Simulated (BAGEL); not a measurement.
# RI-MP2/def2-SVP (density fitting with cc-pvqz-jkfit) run of C2H5GeN (SMILES C1=[N][GeH2][CH2]1)

What is the energy change on altering one bond length of C2H5GeN at RI-MP2/def2-SVP (density fitting with cc-pvqz-jkfit)? 

The calculation is run with BAGEL 1.2.2.

## (1) Starting point

C2H5GeN has 9 atoms, charge 0, and is taken as a singlet. SMILES: `C1=[N][GeH2][CH2]1`. Geometry: relaxed at PBE0-D4/def2-TZVP.

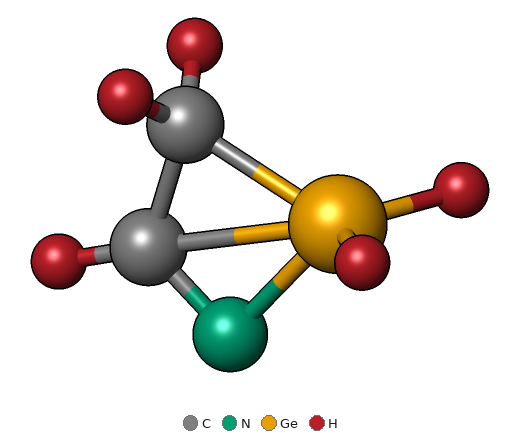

The structure, seen from a chosen angle (carbon grey, nitrogen teal, germanium amber, hydrogen red).

## (2) The energy at RI-MP2/def2-SVP (density fitting with cc-pvqz-jkfit)

calc.json reads:

```json
{ "bagel": [

{
  "title": "molecule",
  "basis": "svp",
  "df_basis": "cc-pvqz-jkfit",
  "angstrom": "true",
  "geometry": [
    { "atom": "C", "xyz": [   -0.186800,   -0.549700,   -1.075100 ] },
    { "atom": "N", "xyz": [    1.035900,   -0.182500,   -1.141500 ] },
    { "atom": "Ge", "xyz": [    0.903900,    0.560600,    0.613000 ] },
    { "atom": "C", "xyz": [   -0.885400,   -0.197100,    0.218500 ] },
    { "atom": "H", "xyz": [   -0.675600,   -1.079500,   -1.903400 ] },
    { "atom": "H", "xyz": [    1.056500,    2.089100,    0.684100 ] },
    { "atom": "H", "xyz": [    1.776000,   -0.127000,    1.676700 ] },
    { "atom": "H", "xyz": [   -1.720500,    0.497400,    0.107000 ] },
    { "atom": "H", "xyz": [   -1.215600,   -1.057700,    0.803700 ] }
  ]
},
{
  "title": "hf"
},
{
  "title": "mp2",
  "ncore": 12
}

]}
```

The run is started by

```
$ BAGEL_NUM_THREADS=1 BAGEL calc.json > calc.out
```

The log of the run:

```text
* using 1 threads per process

  ===============================================================
  ===============================================================

  *** Geometry ***

  { "atom" : "C", "xyz" : [     -0.353001,     -1.038782,     -2.031645 ] },
  { "atom" : "N", "xyz" : [      1.957567,     -0.344875,     -2.157122 ] },
  { "atom" : "Ge", "xyz" : [      1.708123,      1.059380,      1.158402 ] },
  { "atom" : "C", "xyz" : [     -1.673164,     -0.372465,      0.412905 ] },
  { "atom" : "H", "xyz" : [     -1.276699,     -2.039959,     -3.596905 ] },
  { "atom" : "H", "xyz" : [      1.996496,      3.947827,      1.292762 ] },
  { "atom" : "H", "xyz" : [      3.356154,     -0.239995,      3.168504 ] },
  { "atom" : "H", "xyz" : [     -3.251274,      0.939950,      0.202201 ] },
  { "atom" : "H", "xyz" : [     -2.297151,     -1.998763,      1.518773 ] },

  Number of auxiliary basis functions:      791

  Since a DF basis is specified, we compute 2- and 3-index integrals:
    o Being stored without compression. Storage requirement is 0.062 GB

  Number of basis functions:       99
  Number of electrons      :       56

    * METHOD: MOLECULE                             1.04

  *** RHF ***

  === Nuclear Repulsion ===
   262.0286658372

      * DIIS with orbital gradients will be used.

  === RHF iteration (svp) ===
      0      -2207.87166716          0.01354038           0.23
      1      -2207.99214854          0.00849859           0.24
      2      -2208.04072709          0.00163403           0.26
      3      -2208.04310971          0.00079270           0.31
      4      -2208.04356988          0.00014029           0.25
      5      -2208.04361255          0.00007078           0.22
      6      -2208.04362308          0.00003448           0.23
      7      -2208.04362571          0.00000948           0.23
      8      -2208.04362589          0.00000297           0.22
      9      -2208.04362590          0.00000137           0.22
     10      -2208.04362590          0.00000069           0.22
     11      -2208.04362590          0.00000019           0.22
     12      -2208.04362591          0.00000008           0.22
     13      -2208.04362591          0.00000004           0.22
     14      -2208.04362590          0.00000001           0.27
     15      -2208.04362590          0.00000001           0.21
    * SCF iteration converged.

    * Permanent dipole moment:
           (    0.729099,    -0.108172,    -0.769735) a.u.

    * METHOD: HF                                   4.33

  *** RHF ***

  === Nuclear Repulsion ===
   262.0286658372

      * DIIS with orbital gradients will be used.

  === RHF iteration (svp) ===
      0      -2208.04362591          0.00000000           0.22
    * SCF iteration converged.

    * Permanent dipole moment:
           (    0.729100,    -0.108172,    -0.769735) a.u.

  === DF-MP2 calculation ===

    * freezing 12 orbitals
    * 3-index integral transformation done
    * assembly done

      MP2 correlation energy:   -0.6588810678      0.14

      MP2 total energy:       -2208.7025069729

    * METHOD: MP2                                  0.61

  ===============================================================
```

It took 6.3 s on 1 thread of Intel Xeon Platinum 8259CL at 2.50GHz (Skylake/Cascade Lake), shared host; peak memory 0.22 GiB.

## (3) The distorted shape at the same level

input.json reads:

```json
{ "bagel" : [

{
  "title" : "molecule",
  "basis" : "svp",
  "df_basis" : "cc-pvqz-jkfit",
  "angstrom" : true,
  "geometry" : [
    { "atom" : "C", "xyz" : [    0.057617,   -0.284782,   -0.660921 ] },
    { "atom" : "N", "xyz" : [    1.280317,    0.082418,   -0.727321 ] },
    { "atom" : "Ge", "xyz" : [    1.148317,    0.825518,    1.027179 ] },
    { "atom" : "C", "xyz" : [   -0.640983,    0.067818,    0.632679 ] },
    { "atom" : "H", "xyz" : [   -0.675600,   -1.079500,   -1.903400 ] },
    { "atom" : "H", "xyz" : [    1.300917,    2.354018,    1.098279 ] },
    { "atom" : "H", "xyz" : [    2.020417,    0.137918,    2.090879 ] },
    { "atom" : "H", "xyz" : [   -1.476083,    0.762318,    0.521179 ] },
    { "atom" : "H", "xyz" : [   -0.971183,   -0.792782,    1.217879 ] }
  ]
},
{
  "title" : "hf"
},
{
  "title" : "mp2",
  "ncore" : 12
}

]}
```

The run is started by

```
$ BAGEL_NUM_THREADS=1 BAGEL input.json > input.out
```

The log of the run:

```text
* using 1 threads per process

  ===============================================================
  ===============================================================

  *** Geometry ***

  { "atom" : "C", "xyz" : [      0.108880,     -0.538160,     -1.248960 ] },
  { "atom" : "N", "xyz" : [      2.419448,      0.155747,     -1.374437 ] },
  { "atom" : "Ge", "xyz" : [      2.170005,      1.560003,      1.941087 ] },
  { "atom" : "C", "xyz" : [     -1.211282,      0.128157,      1.195590 ] },
  { "atom" : "H", "xyz" : [     -1.276699,     -2.039959,     -3.596905 ] },
  { "atom" : "H", "xyz" : [      2.458377,      4.448449,      2.075447 ] },
  { "atom" : "H", "xyz" : [      3.818035,      0.260627,      3.951189 ] },
  { "atom" : "H", "xyz" : [     -2.789393,      1.440572,      0.984886 ] },
  { "atom" : "H", "xyz" : [     -1.835270,     -1.498141,      2.301458 ] },

  Number of auxiliary basis functions:      791

  Since a DF basis is specified, we compute 2- and 3-index integrals:
    o Being stored without compression. Storage requirement is 0.062 GB

  Number of basis functions:       99
  Number of electrons      :       56

    * METHOD: MOLECULE                             1.04

  *** RHF ***

  === Nuclear Repulsion ===
   259.7251951621

      * DIIS with orbital gradients will be used.

  === RHF iteration (svp) ===
      0      -2207.78063528          0.01366017           0.23
      1      -2207.89922706          0.00911818           0.22
      2      -2207.95722700          0.00171252           0.24
      3      -2207.96003139          0.00085929           0.24
      4      -2207.96063003          0.00018432           0.23
      5      -2207.96070429          0.00009586           0.25
      6      -2207.96072449          0.00004453           0.22
      7      -2207.96072971          0.00001264           0.22
      8      -2207.96072999          0.00000508           0.21
      9      -2207.96073002          0.00000250           0.21
     10      -2207.96073003          0.00000108           0.23
     11      -2207.96073003          0.00000036           0.22
     12      -2207.96073003          0.00000016           0.21
     13      -2207.96073003          0.00000007           0.22
     14      -2207.96073003          0.00000004           0.21
     15      -2207.96073003          0.00000002           0.21
     16      -2207.96073003          0.00000001           0.21
    * SCF iteration converged.

    * Permanent dipole moment:
           (    0.537992,    -0.333123,    -1.133400) a.u.

    * METHOD: HF                                   4.28

  *** RHF ***

  === Nuclear Repulsion ===
   259.7251951621

      * DIIS with orbital gradients will be used.

  === RHF iteration (svp) ===
      0      -2207.96073003          0.00000001           0.23
    * SCF iteration converged.

    * Permanent dipole moment:
           (    0.537992,    -0.333123,    -1.133400) a.u.

  === DF-MP2 calculation ===

    * freezing 12 orbitals
    * 3-index integral transformation done
    * assembly done

      MP2 correlation energy:   -0.6704136110      0.13

      MP2 total energy:       -2208.6311436391

    * METHOD: MP2                                  0.60

  ===============================================================
```

It took 6.3 s on 1 thread of Intel Xeon Platinum 8259CL at 2.50GHz (Skylake/Cascade Lake), shared host; peak memory 0.22 GiB.

## (4) What came out

Level: RI-MP2/def2-SVP (density fitting with cc-pvqz-jkfit), 12 core orbitals frozen.

| quantity | value |
| --- | --- |
| first shape: total energy | -2208.70251 Eh |
| first shape: correlation energy (12 core orbitals frozen) | -658.9 mEh |
| distorted shape: total energy | -2208.63114 Eh |
| distorted shape: correlation energy (12 core orbitals frozen) | -670.4 mEh |
| energy change with the C1–H5 bond stretched from 1.098 to 1.647 Å | 1.942 eV |

One bond (distorted shape) is far stretched, which a spin-restricted single reference describes badly; perturbation theory on it can break down and give far too much correlation. With the C1–H5 bond stretched from 1.098 to 1.647 Å the energy rises by 1.94 eV (187 kJ/mol). The first shape isn't relaxed at this level, so the change isn't measured from a minimum. A restricted reference can't describe the breaking bond well at this length.
